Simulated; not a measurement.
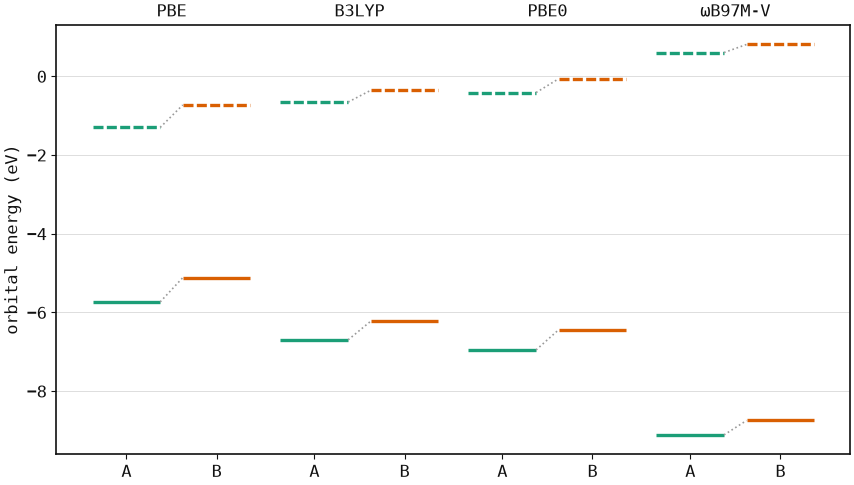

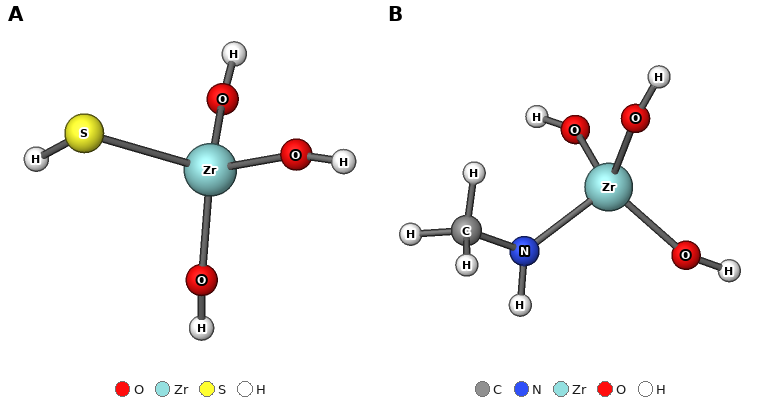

One change: A, ZrH₄SO₃ (SMILES [OH][Zr]([OH])([OH])[SH]), becomes B, CH₇NO₃Zr (SMILES C[NH][Zr]([OH])([OH])[OH]). SH on Zr is replaced by CH₄N (bound through N). HOMO (solid) and LUMO (dashed) computed in def2-TZVPP at PBE0-D4/def2-TZVP geometries, both minima by their frequencies, gas phase. Empty levels above zero depend strongly on the basis.

> What does the change do to HOMO and LUMO?

PBE: the HOMO rises by 0.62 eV, the LUMO rises by 0.57 eV, and the separation goes from 4.43 to 4.39 eV. B3LYP: the HOMO rises by 0.47 eV, the LUMO rises by 0.30 eV, and the separation goes from 6.04 to 5.87 eV. PBE0: the HOMO rises by 0.51 eV, the LUMO rises by 0.35 eV, and the separation goes from 6.54 to 6.38 eV. ωB97M-V: the HOMO rises by 0.37 eV, the LUMO rises by 0.21 eV, and the separation goes from 9.72 to 9.56 eV.

> Do the functionals agree on the effect?

They agree on the direction for both levels; the HOMO shift lies between 0.37 and 0.62 eV and the LUMO shift between 0.21 and 0.57 eV, while the separations themselves differ by up to 5.3 eV between functionals.

Caveats: core potentials past krypton; one conformer of each flexible molecule.
